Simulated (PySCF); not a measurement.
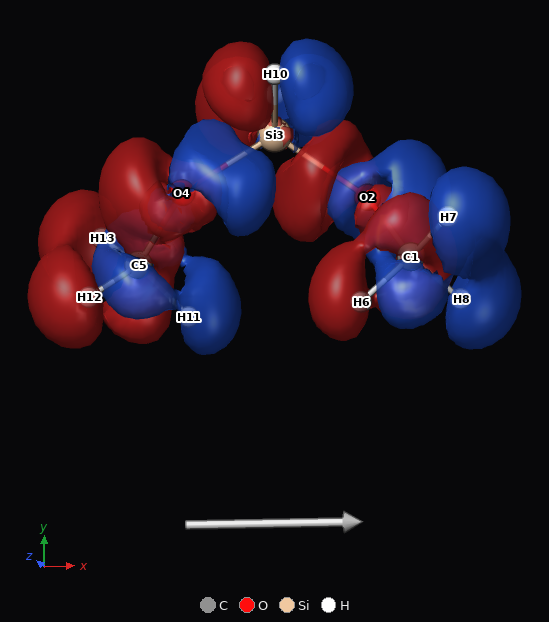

C2H8O2Si, SMILES `CO[SiH2]OC`. Change of the electron density in a uniform field of 0.21 V/Å along +x (arrow), surfaces at ±0.0015 e/Å³ (red: gain, blue: loss).

Method: PBE0/def2-TZVP; geometry: GFN2-xTB; program: PySCF. No frequency check shows the geometry to be a minimum. A basis without diffuse functions makes polarisabilities too small.

Question: What dipole is induced, and what polarisability does it imply?

Answer: The induced dipole is 0.61 D (along the field); α along this axis, from the fields in both directions, is 60 bohr³ (8.8 Å³).

Question: Which atoms gain and lose the most charge?

Answer: Electrons gather most on H13 (Hirshfeld charge changes by −0.006 e) and leave H7 most (+0.006 e); 0.062 electrons are displaced in all.

Cost: the PySCF run behind this (13 atoms in its input) took 40 s (wall time) on one thread of Intel Xeon 6975P-C (Granite Rapids). The host was shared with other jobs.
